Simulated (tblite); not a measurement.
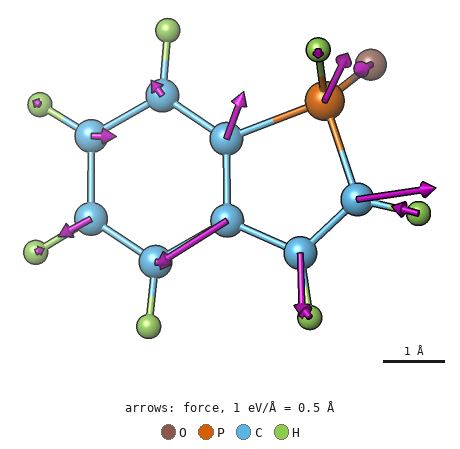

Starting geometry of C8H7OP with the computed forces as purple arrows. A ball-and-stick model, seen at a tilt.

Theory: GFN2-xTB geometry optimisation, gas phase (tblite 0.8.0). 

Question: What follows when this structure is relaxed?

Answer: It isn't relaxed: the largest force vector, on a C atom, is 2.99 eV/Å. The final displacements have little in common with the starting forces (cosine between the two patterns 0.25). The atom that moves furthest after the best rigid fit is the O atom (0.28 Å). Largest moves by element: O 0.28 Å, H 0.18 Å, P 0.07 Å, C 0.07 Å. Among the contacts that change: C–P 1.772 → 1.812 Å, C–H 1.115 → 1.077 Å, C–C 1.418 → 1.456 Å, C–C 1.367 → 1.404 Å. Among the angles between lasting bonds that change: O–P–C 112.4° → 119.9°, C–P–H 111.1° → 104.4°, C–P–H 111.1° → 104.5°. Over 50 geometry steps the energy falls by 0.317 eV. The run took 0.38 s on 1 thread of Arm Neoverse V1 (shared host).
